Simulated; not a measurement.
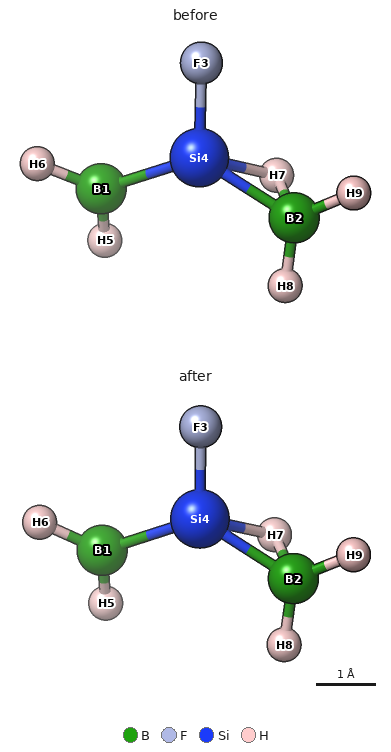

The structure of B$_{2}$SiH$_{5}$F before (top) and after (bottom) a relaxation, at one scale.

The picture is a ball-and-stick view, seen at a tilt.

The calculation used RKS PBE0-D4/def2-TZVP.

The input:
```yaml
crystal:
  periodic: [false, false, false]
  atoms:
    - {symbol: B, position_ang: [-0.279754, 1.125504, -1.479100]}
    - {symbol: B, position_ang: [-0.185041, -0.994747, 1.251485]}
    - {symbol: F, position_ang: [2.025740, 1.006554, 0.477597]}
    - {symbol: Si, position_ang: [0.484321, 0.484499, 0.251878]}
    - {symbol: H, position_ang: [-1.041693, 0.399978, -2.085524]}
    - {symbol: H, position_ang: [-0.117196, 2.267671, -1.854812]}
    - {symbol: H, position_ang: [0.564754, -1.250967, 0.131650]}
    - {symbol: H, position_ang: [-1.303564, -1.336262, 0.919096]}
    - {symbol: H, position_ang: [0.383345, -1.401486, 2.240716]}
basis:
  gaussian: {orbitals: def2-TZVP}
hamiltonian: {xc: pbe0, dispersion: d4}
relax: {f_tol: 0.005, max_steps: 200}
```

Run as
```bash
dft run in.yaml --threads 2 --pin off --events-out ev --progress --plain --max-ram 4352MiB
```

Question: What changed between the two?

Answer: H6 moves most after the best rigid fit: 0.087 Å. By element the largest moves are H 0.087 Å, F 0.050 Å, B 0.021 Å, Si 0.017 Å. Some distances before and after: Si4–H7 1.741 → 1.696 Å, F3–Si4 1.643 → 1.599 Å, B2–Si4 1.907 → 1.883 Å, B1–H5 1.214 → 1.193 Å. Over 10 accepted moves (12 points after the start) the energy falls by 1.37 kcal/mol. Largest force component: 1.2 eV/Å at the start, 0.0024 eV/Å at the end. The line search rejected the trial steps at points 5, 11 of the run, counted from 0.

Time and hardware: the PBE0-D4/def2-TZVP run behind this (9 atoms in its input) took 41 s of wall time on 2 threads of Arm Neoverse V1. The host was shared, and the program was a development build.
